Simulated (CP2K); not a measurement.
Consider urea monohydrate at its PBE geometry (Å).

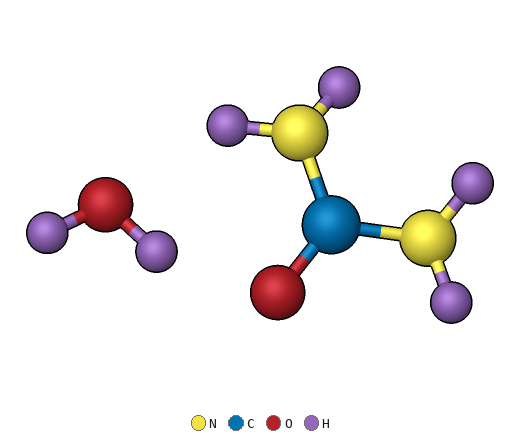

The molecule (nitrogen yellow, carbon blue, oxygen red, hydrogen purple).

```xyz
11

N     0.3931    1.1327    1.6774
C     0.1159    0.4897    0.4835
N     0.6626   -0.7636    0.3405
O    -0.5917    1.0275   -0.3876
O    -0.9448   -1.1069   -2.0698
H     1.2402    0.8888    2.1817
H     0.1669    2.1219    1.6703
H     0.8981   -1.2862    1.1769
H     0.3033   -1.3044   -0.4472
H    -0.9643   -0.2062   -1.6540
H    -1.2793   -0.9933   -2.9717
```

Method: CP2K XAS_TDP, all-electron GAPW, PBEh(45%), aug-cc-pVDZ, TDA, GW2X-corrected core level, no relativity.

Q: Where do the N K-edge lines lie, and how strong are they?

Leading lines: N1 404.50 eV and N3 403.79 eV. The leading line of an atom is its first one with 35 % of the strongest within 2.5 eV of its lowest line over the strength cut. Core ionisation energies at this level: N1 406.93 and N3 406.64 eV.

The first six lines of each atom computed with a strength over 0.0015:

```
                                    atom  energy (eV)  states  strength, one atom  above the computed threshold
                N1 (bonded to C and 2 H)       403.89       1              0.0086                              
                                               404.50       1              0.0130                              
                                               404.93       1              0.0250                              
                                               405.83       1              0.0060                              
                                               406.38       1              0.0059                              
                                               406.60       1              0.0054                              
N3 (bonded to C and 2 H, gives 1 H bond)       403.79       1              0.0107                              
                                               404.12       1              0.0141                              
                                               405.39       1              0.0088                              
                                               405.41       1              0.0102                              
                                               406.12       1              0.0066                              
                                               406.59       1              0.0062
```

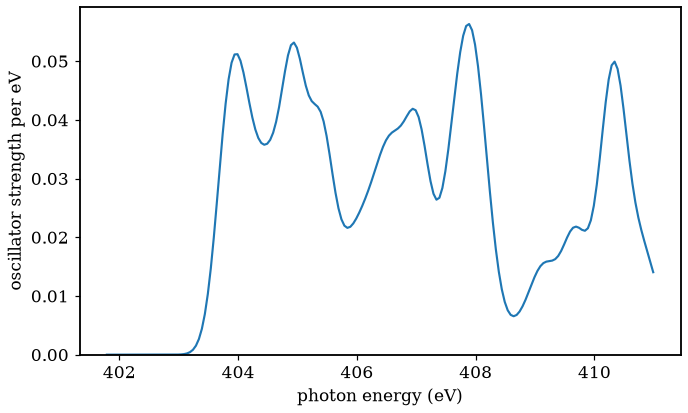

All atoms added, broadened by 0.5 eV.

Lines are vertical, at one geometry, with no vibrational structure. GW2X ionisation energies and lines can be off by 1 to 2 eV either way, and a good line position may hide errors that cancel. These values hold no scalar relativity, about 0.2 eV for N 1s. Rydberg lines, and the discretised continuum above threshold, depend on the basis and the box. This is one low-energy arrangement of the cluster, relaxed without a dispersion correction; others exist.

Measured cost: 25 s on 2 threads of Arm Neoverse V1, shared host (CP2K, core-level spectrum, PBEh(45%), all-electron, CH6N2O2, 11 atoms, basis aug-cc-pVDZ).

[Banner, clock and machine lines of the logs are left out without a mark of their own.]

[Logs are printed without paths, hosts, clocks, repeated set-up lines and the standing remarks that a program may print on its own settings, such as how far it seeks lower states.]

[Hosts, paths, dates, database ids (printed as entryN), source tags and the programs' standing remarks are cut or masked in the printed files.]
